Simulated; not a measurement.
## Run report: BSiH$_{3}$F (charge −1), nudged elastic band (part 1 of 2)

- system: BSiH$_{3}$F, charge −1
- method: RKS PBE0-D4/def2-SVP

The run did not end well. One setting was made poor on purpose. It belongs to a series of runs on one base structure; here: band between the two ends.

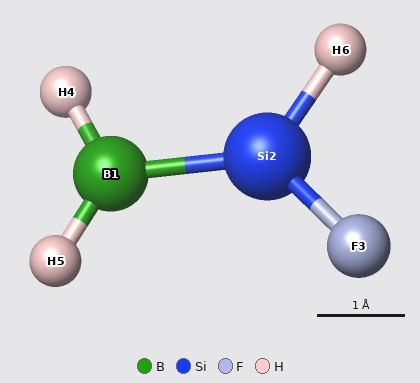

The input geometry (ball-and-stick view, seen at a tilt; atoms are numbered from 1 in the order of the input). Bond lengths as drawn: B–H 1.22 Å, B–Si 1.84 Å, F–Si 1.68 Å and H–Si 1.51 Å.

The input:
```yaml
crystal:
  periodic: [false, false, false]
  atoms:
    - { symbol: B, position_ang: [0.335563, -0.489593, -0.868413] }
    - { symbol: Si, position_ang: [-0.293436, 0.373314, 0.632496] }
    - { symbol: F, position_ang: [-0.095849, 1.977009, 1.078543] }
    - { symbol: H, position_ang: [0.065802, -1.683363, -0.90585] }
    - { symbol: H, position_ang: [0.867073, 0.053574, -1.822295] }
    - { symbol: H, position_ang: [-0.879153, -0.23094, 1.885518] }
total_charge: -1
basis:
  gaussian: { orbitals: def2-SVP }
hamiltonian:
  xc: pbe0
  dispersion: d4
neb:
  order_check: false
  images: 5
  f_tol: 0.05
  max_iterations: 60
  max_displacement: 0.02
  optimiser: lbfgs
  final_atoms:
    - { symbol: B, position_ang: [0.32724033, -0.48782569, -0.87459711] }
    - { symbol: Si, position_ang: [-0.27405957, 0.36819533, 0.64079301] }
    - { symbol: F, position_ang: [-0.12525195, 1.98260615, 1.06673209] }
    - { symbol: H, position_ang: [0.8390541, 0.05859498, -1.83707009] }
    - { symbol: H, position_ang: [0.09323181, -1.68956915, -0.89168206] }
    - { symbol: H, position_ang: [-0.86021473, -0.23200062, 1.89582316] }
  initial_path:
    images:
      - { positions_ang: [[0.335563, -0.489593, -0.868413], [-0.293436, 0.373314, 0.632496], [-0.095849, 1.977009, 1.078543], [0.065802, -1.683363, -0.90585], [0.867073, 0.053574, -1.822295], [-0.879153, -0.23094, 1.885518]] }
      - { positions_ang: [[0.32417874, -0.51514342, -0.85827789], [-0.29018728, 0.32397229, 0.65319432], [-0.31926586, 1.94418123, 0.99939734], [-0.11661362, -1.50208891, -1.12431027], [1.04458079, -0.09450664, -1.64901182], [-0.64269277, -0.15641354, 1.97900732]] }
      - { positions_ang: [[0.31279448, -0.54069385, -0.84814278], [-0.28693856, 0.27463057, 0.67389264], [-0.54268273, 1.91135346, 0.92025168], [-0.29902924, -1.32081483, -1.34277054], [1.22208858, -0.24258728, -1.47572863], [-0.40623253, -0.08188707, 2.07249663]] }
      - { positions_ang: [[0.30141022, -0.56624427, -0.83800767], [-0.28368984, 0.22528886, 0.69459096], [-0.76609959, 1.87852569, 0.84110601], [-0.48144486, -1.13954074, -1.5612308], [1.39959637, -0.39066793, -1.30244545], [-0.1697723, -0.00736061, 2.16598595]] }
      - { positions_ang: [[0.31002026, -0.54010474, -0.85020415], [-0.28047975, 0.27292435, 0.67665831], [-0.55248371, 1.91321918, 0.91631471], [-0.04127854, -0.74016217, -1.65317723], [0.96414152, -0.823635, -1.16552432], [-0.39991977, -0.08224062, 2.07593169]] }
      - { positions_ang: [[0.3186303, -0.51396521, -0.86240063], [-0.27726966, 0.32055984, 0.65872566], [-0.33886783, 1.94791266, 0.9915234], [0.39888778, -0.34078359, -1.74512366], [0.52868667, -1.25660207, -1.02860319], [-0.63006725, -0.15712062, 1.98587743]] }
      - { positions_ang: [[0.32724033, -0.48782569, -0.87459711], [-0.27405957, 0.36819533, 0.64079301], [-0.12525195, 1.98260615, 1.06673209], [0.8390541, 0.05859498, -1.83707009], [0.09323181, -1.68956915, -0.89168206], [-0.86021473, -0.23200062, 1.89582316]] }
```

Machine: 1 thread of Arm Neoverse V1, 24 GiB of memory available, shared host.

Launched with:
```bash
dft run input.yaml --threads 1 --pin off --max-ram 2048MiB --backend cpu --events-out ev --progress --plain --runs-dir out
```

The program's output:
```
Engine: dft, aarch64-unknown-linux-gnu
Functional definition: PBE0
  parameter a = 0.25
  parameter kappa = 0.804
  parameter beta = 0.06672455060314922
  exchange = (1 - a)*pbe_x(kappa = kappa, mu = beta*pi^2/3) + a*exact_x
  correlation = pbe_c(beta = beta)
634 factors; integrals over basis functions are off by at most 4.2e-4 eV
mean field evaluation 1: about -11300.9563 eV, gradient 4.7e1 eV
mean field evaluation 2: about -11289.0657 eV, gradient 7.7e1 eV
mean field evaluation 4: about -11308.1752 eV, gradient 1.7e0 eV
mean field evaluation 8: about -11308.1854 eV, gradient 3.6e-2 eV
mean field -11308.18536966 eV, -415.5681473715 hartree, gradient 2.2e-5 eV, S^2 0.000000; 0 other end points of the search recorded, 0 dependent functions left out
the calculation of the forces begins
reference -11308.18539302 eV, -415.5681482301 hartree; 16, 16 occupied and 45, 45 virtual orbitals, 634 factors
634 factors; integrals over basis functions are off by at most 4.8e-4 eV
mean field evaluation 16: about -11289.0232 eV, gradient 7.7e1 eV
mean field -11308.18535767 eV, -415.5681469310 hartree, gradient 2.3e-5 eV, S^2 0.000000; 0 other end points of the search recorded, 0 dependent functions left out
[... from here on the field's lines of each further geometry are left out, up to the last ...]
NEB iter   1: max|band force component| = 2.635e1 eV/Å  barrier→ = 9.3455 eV  barrier← = 9.3455 eV  Δτ_max = 0.0200 Å  (173 SCF iters)
NEB iter   2: max|band force component| = 2.191e1 eV/Å  barrier→ = 8.0054 eV  barrier← = 8.0053 eV  Δτ_max = 0.0200 Å  (114 SCF iters)
NEB iter   3: max|band force component| = 1.820e1 eV/Å  barrier→ = 6.8318 eV  barrier← = 6.8318 eV  Δτ_max = 0.0200 Å  (122 SCF iters)
NEB iter   4: max|band force component| = 1.501e1 eV/Å  barrier→ = 5.7916 eV  barrier← = 5.7916 eV  Δτ_max = 0.0200 Å  (122 SCF iters)
NEB iter   5: max|band force component| = 1.258e1 eV/Å  barrier→ = 5.0187 eV  barrier← = 5.0186 eV  Δτ_max = 0.0200 Å  (127 SCF iters)
NEB iter   6: max|band force component| = 1.074e1 eV/Å  barrier→ = 4.4349 eV  barrier← = 4.4349 eV  Δτ_max = 0.0200 Å  (128 SCF iters)
NEB iter   7: max|band force component| = 9.324e0 eV/Å  barrier→ = 3.9776 eV  barrier← = 3.9776 eV  Δτ_max = 0.0200 Å  (128 SCF iters)
NEB iter   8: max|band force component| = 8.204e0 eV/Å  barrier→ = 3.6051 eV  barrier← = 3.6050 eV  Δτ_max = 0.0200 Å  (123 SCF iters)
NEB iter   9: max|band force component| = 7.300e0 eV/Å  barrier→ = 3.2911 eV  barrier← = 3.2911 eV  Δτ_max = 0.0200 Å  (125 SCF iters)
NEB iter  10: max|band force component| = 6.555e0 eV/Å  barrier→ = 3.0196 eV  barrier← = 3.0196 eV  Δτ_max = 0.0200 Å  (126 SCF iters)
NEB iter  11: max|band force component| = 5.925e0 eV/Å  barrier→ = 2.7805 eV  barrier← = 2.7805 eV  Δτ_max = 0.0200 Å  (126 SCF iters)
NEB iter  12: max|band force component| = 5.438e0 eV/Å  barrier→ = 2.5673 eV  barrier← = 2.5673 eV  Δτ_max = 0.0200 Å  (125 SCF iters)
NEB iter  13: max|band force component| = 5.008e0 eV/Å  barrier→ = 2.3757 eV  barrier← = 2.3756 eV  Δτ_max = 0.0200 Å  (124 SCF iters)
NEB iter  14: max|band force component| = 4.624e0 eV/Å  barrier→ = 2.2029 eV  barrier← = 2.2029 eV  Δτ_max = 0.0200 Å  (125 SCF iters)
NEB iter  15: max|band force component| = 4.284e0 eV/Å  barrier→ = 2.0973 eV  barrier← = 2.0972 eV  Δτ_max = 0.0200 Å  (126 SCF iters)
NEB iter  16: max|band force component| = 3.963e0 eV/Å  barrier→ = 2.0969 eV  barrier← = 2.0969 eV  Δτ_max = 0.0200 Å  (124 SCF iters)
NEB iter  17: max|band force component| = 3.633e0 eV/Å  barrier→ = 2.0958 eV  barrier← = 2.0958 eV  Δτ_max = 0.0200 Å  (122 SCF iters)
NEB iter  18: max|band force component| = 3.315e0 eV/Å  barrier→ = 2.0907 eV  barrier← = 2.0906 eV  Δτ_max = 0.0200 Å  (126 SCF iters)
NEB iter  19: max|band force component| = 3.010e0 eV/Å  barrier→ = 2.0805 eV  barrier← = 2.0804 eV  Δτ_max = 0.0200 Å  (127 SCF iters)
NEB iter  20: max|band force component| = 2.720e0 eV/Å  barrier→ = 2.0651 eV  barrier← = 2.0650 eV  Δτ_max = 0.0200 Å  (127 SCF iters)
NEB iter  21: max|band force component| = 2.436e0 eV/Å  barrier→ = 2.0445 eV  barrier← = 2.0445 eV  Δτ_max = 0.0200 Å  (126 SCF iters)
NEB iter  22: max|band force component| = 2.156e0 eV/Å  barrier→ = 2.0187 eV  barrier← = 2.0187 eV  Δτ_max = 0.0200 Å  (127 SCF iters)
NEB iter  23: max|band force component| = 1.874e0 eV/Å  barrier→ = 1.9872 eV  barrier← = 1.9872 eV  Δτ_max = 0.0200 Å  (127 SCF iters)
NEB iter  24: max|band force component| = 1.638e0 eV/Å  barrier→ = 1.9553 eV  barrier← = 1.9553 eV  Δτ_max = 0.0200 Å  (127 SCF iters)
NEB iter  25: max|band force component| = 1.434e0 eV/Å  barrier→ = 1.9237 eV  barrier← = 1.9236 eV  Δτ_max = 0.0200 Å  (128 SCF iters)
NEB iter  26: max|band force component| = 1.265e0 eV/Å  barrier→ = 1.8923 eV  barrier← = 1.8922 eV  Δτ_max = 0.0200 Å  (124 SCF iters)
NEB iter  27: max|band force component| = 1.108e0 eV/Å  barrier→ = 1.8611 eV  barrier← = 1.8610 eV  Δτ_max = 0.0200 Å  (122 SCF iters)
NEB iter  28: max|band force component| = 9.796e-1 eV/Å  barrier→ = 1.8300 eV  barrier← = 1.8299 eV  Δτ_max = 0.0200 Å  (122 SCF iters)
NEB iter  29: max|band force component| = 9.387e-1 eV/Å  barrier→ = 1.7988 eV  barrier← = 1.7987 eV  Δτ_max = 0.0200 Å  (122 SCF iters)
NEB iter  30: max|band force component| = 9.324e-1 eV/Å  barrier→ = 1.7674 eV  barrier← = 1.7674 eV  Δτ_max = 0.0200 Å  (123 SCF iters)
NEB iter  31: max|band force component| = 9.195e-1 eV/Å  barrier→ = 1.7360 eV  barrier← = 1.7360 eV  Δτ_max = 0.0200 Å  (124 SCF iters)
NEB iter  32: max|band force component| = 9.027e-1 eV/Å  barrier→ = 1.7044 eV  barrier← = 1.7044 eV  Δτ_max = 0.0200 Å  (124 SCF iters)
NEB iter  33: max|band force component| = 8.792e-1 eV/Å  barrier→ = 1.6728 eV  barrier← = 1.6727 eV  Δτ_max = 0.0200 Å  (123 SCF iters)
NEB iter  34: max|band force component| = 8.517e-1 eV/Å  barrier→ = 1.6410 eV  barrier← = 1.6410 eV  Δτ_max = 0.0200 Å  (126 SCF iters)
NEB iter  35: max|band force component| = 8.174e-1 eV/Å  barrier→ = 1.6093 eV  barrier← = 1.6093 eV  Δτ_max = 0.0200 Å  (126 SCF iters)
NEB iter  36: max|band force component| = 7.787e-1 eV/Å  barrier→ = 1.5776 eV  barrier← = 1.5776 eV  Δτ_max = 0.0200 Å  (128 SCF iters)
NEB iter  37: max|band force component| = 7.322e-1 eV/Å  barrier→ = 1.5460 eV  barrier← = 1.5460 eV  Δτ_max = 0.0200 Å  (128 SCF iters)
NEB iter  38: max|band force component| = 6.813e-1 eV/Å  barrier→ = 1.5147 eV  barrier← = 1.5146 eV  Δτ_max = 0.0200 Å  (129 SCF iters)
NEB iter  39: max|band force component| = 6.218e-1 eV/Å  barrier→ = 1.4838 eV  barrier← = 1.4837 eV  Δτ_max = 0.0200 Å  (130 SCF iters)
NEB iter  40: max|band force component| = 6.430e-1 eV/Å  barrier→ = 1.4531 eV  barrier← = 1.4531 eV  Δτ_max = 0.0092 Å  (130 SCF iters)
NEB iter  41: max|band force component| = 6.501e-1 eV/Å  barrier→ = 1.4392 eV  barrier← = 1.4392 eV  Δτ_max = 0.0094 Å  (122 SCF iters)
NEB iter  42: max|band force component| = 6.568e-1 eV/Å  barrier→ = 1.4258 eV  barrier← = 1.4257 eV  Δτ_max = 0.0095 Å  (122 SCF iters)
NEB iter  43: max|band force component| = 6.615e-1 eV/Å  barrier→ = 1.4127 eV  barrier← = 1.4127 eV  Δτ_max = 0.0096 Å  (121 SCF iters)
NEB iter  44: max|band force component| = 6.640e-1 eV/Å  barrier→ = 1.4002 eV  barrier← = 1.4002 eV  Δτ_max = 0.0096 Å  (122 SCF iters)
NEB iter  45: max|band force component| = 6.643e-1 eV/Å  barrier→ = 1.3882 eV  barrier← = 1.3881 eV  Δτ_max = 0.0096 Å  (122 SCF iters)
NEB iter  46: max|band force component| = 6.626e-1 eV/Å  barrier→ = 1.3767 eV  barrier← = 1.3766 eV  Δτ_max = 0.0200 Å  (119 SCF iters)
NEB iter  47: max|band force component| = 6.490e-1 eV/Å  barrier→ = 1.3567 eV  barrier← = 1.3567 eV  Δτ_max = 0.0200 Å  (127 SCF iters)
NEB iter  48: max|band force component| = 6.260e-1 eV/Å  barrier→ = 1.3388 eV  barrier← = 1.3387 eV  Δτ_max = 0.0200 Å  (129 SCF iters)
NEB iter  49: max|band force component| = 5.977e-1 eV/Å  barrier→ = 1.3215 eV  barrier← = 1.3214 eV  Δτ_max = 0.0200 Å  (128 SCF iters)
NEB iter  50: max|band force component| = 5.772e-1 eV/Å  barrier→ = 1.3036 eV  barrier← = 1.3035 eV  Δτ_max = 0.0200 Å  (128 SCF iters)
NEB iter  51: max|band force component| = 5.404e-1 eV/Å  barrier→ = 1.2870 eV  barrier← = 1.2870 eV  Δτ_max = 0.0200 Å  (128 SCF iters)
NEB iter  52: max|band force component| = 4.989e-1 eV/Å  barrier→ = 1.2708 eV  barrier← = 1.2707 eV  CI = image 3  Δτ_max = 0.0090 Å  (127 SCF iters)
NEB iter  53: max|band force component| = 4.613e-1 eV/Å  barrier→ = 1.2763 eV  barrier← = 1.2763 eV  CI = image 3  Δτ_max = 0.0200 Å  (123 SCF iters)
NEB iter  54: max|band force component| = 4.518e-1 eV/Å  barrier→ = 1.2878 eV  barrier← = 1.2878 eV  CI = image 3  Δτ_max = 0.0200 Å  (132 SCF iters)
NEB iter  55: max|band force component| = 4.603e-1 eV/Å  barrier→ = 1.2972 eV  barrier← = 1.2972 eV  CI = image 3  Δτ_max = 0.0084 Å  (133 SCF iters)
NEB iter  56: max|band force component| = 4.391e-1 eV/Å  barrier→ = 1.2977 eV  barrier← = 1.2976 eV  CI = image 3  Δτ_max = 0.0200 Å  (128 SCF iters)
NEB iter  57: max|band force component| = 3.720e-1 eV/Å  barrier→ = 1.2968 eV  barrier← = 1.2968 eV  CI = image 3  Δτ_max = 0.0200 Å  (133 SCF iters)
NEB iter  58: max|band force component| = 3.092e-1 eV/Å  barrier→ = 1.2930 eV  barrier← = 1.2930 eV  CI = image 3  Δτ_max = 0.0200 Å  (134 SCF iters)
NEB iter  59: max|band force component| = 2.859e-1 eV/Å  barrier→ = 1.2862 eV  barrier← = 1.2862 eV  CI = image 3  Δτ_max = 0.0200 Å  (137 SCF iters)
the calculation of the forces begins
reference -11307.24084144 eV, -415.5334365997 hartree; 16, 16 occupied and 45, 45 virtual orbitals, 634 factors
these checks for a lower state are left out or cut short: starts, cluster_reference, orbital_swaps, neighbouring_geometries, increment
634 factors; integrals over basis functions are off by at most 6.2e-4 eV
mean field -11307.89295673 eV, -415.5574013947 hartree, gradient 5.6e-5 eV, S^2 0.000000; 0 other end points of the search recorded, 0 dependent functions left out
the calculation of the forces begins
reference -11307.89298033 eV, -415.5574022621 hartree; 16, 16 occupied and 45, 45 virtual orbitals, 634 factors
NEB iter  60: max|band force component| = 4.890e-1 eV/Å  barrier→ = 1.2787 eV  barrier← = 1.2786 eV  CI = image 3  Δτ_max = 0.0090 Å  (136 SCF iters)
```

The PBE0-D4/def2-SVP path search behind this (6 atoms in its input) lasted 6.5 min of wall time on one thread of Arm Neoverse V1. The machine was shared with other jobs. The program was a development build.
